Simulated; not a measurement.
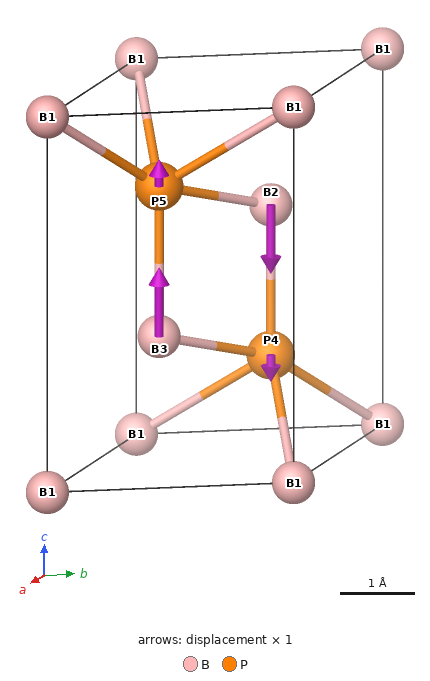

A relaxation of solid B$_{3}$P$_{2}$ (built on the A-type sesquioxide_164 type) (coarse preliminary run). The starting structure is drawn; purple arrows show the displacements (the part carried along by the change of the cell is left out), at their true length.

A ball-and-stick model of the cell of the calculation, seen slightly off an axis.

Case: anti-A-type sesquioxide type (P-3m1, No. 164).

Theory: DFT PBE, scalar-relativistic, plane waves, PAW.

The input:
```yaml
crystal:
  lattice:
    - [3.3942668182, 0.0, 0.0]
    - [-1.6971334091, 2.9395212918, 0.0]
    - [0.0, 0.0, 5.2809278161]
  atoms:
    - { symbol: B, position: [0.0, 0.0, 0.0] }
    - { symbol: B, position: [0.3333333333, 0.6666666667, 0.645] }
    - { symbol: B, position: [0.6666666667, 0.3333333333, 0.355] }
    - { symbol: P, position: [0.3333333333, 0.6666666667, 0.245] }
    - { symbol: P, position: [0.6666666667, 0.3333333333, 0.755] }
basis:
  ecutwfc: 420
kpoints:
  mp_grid: { grid: [6, 6, 4] }
hamiltonian:
  xc: pbe
scf:
  occupations: { method: gaussian, width: 0.1 }
  lower_state_search: "off"
output:
  forces: true
  stress: true
  eigenvalues: true
relax:
  adjacent_minimum: "off"
  f_tol: 0.04
  max_steps: 70
  cell: { stress_tol: 0.4 }
```

Launched with:
```bash
dft run input.yaml --threads 1 --pin off --max-ram 2560MiB --backend cpu --events-out ev --progress --plain --runs-dir out
```

Which element moves most?

Boron: up to 0.97 Å, against 0.38 Å for phosphorus.

Describe the change and its energy.

The largest moves relative to the cell, 0.97 Å, are those of B2 and B3. B3 goes along +c. Largest moves by element: B 0.97 Å, P 0.38 Å. The drawn cell changes as follows: a = b 3.394 → 3.106 Å (−8.5 %), c 5.281 → 6.175 Å (+16.9 %); the volume changes by −2.1 %. Near-neighbour distances that change, for instance: B2–B3 2.487 → 1.800 Å, B2–P5 2.044 → 2.712 Å, P4–P5 3.246 → 2.887 Å, B2–P4 2.112 → 1.878 Å. New near contacts form: B2–B3 (2.49 → 1.80 Å). Near contacts open: B2–P5 (2.04 → 2.71 Å), B3–P4 (2.04 → 2.71 Å). The space group stays P-3m1 (No. 164). Over 13 accepted moves (15 points after the start) the energy falls by 549 meV per atom. Largest force component: 0.55 eV/Å at the start, 0.011 eV/Å at the end. Pressure: −1.89 GPa at the start and −0.01 GPa at the end. The SCF was repeated twice at an unchanged geometry on a basis and grid sized afresh for the cell, which shifted the energy by 3.7 meV per atom at most.

The PBE cell relaxation behind this (5 atoms in its input) took 13 s (wall time) on one thread of Intel Xeon 6975P-C (Granite Rapids), with a peak memory of 0.38 GiB. The host was shared, and the program was a development build.
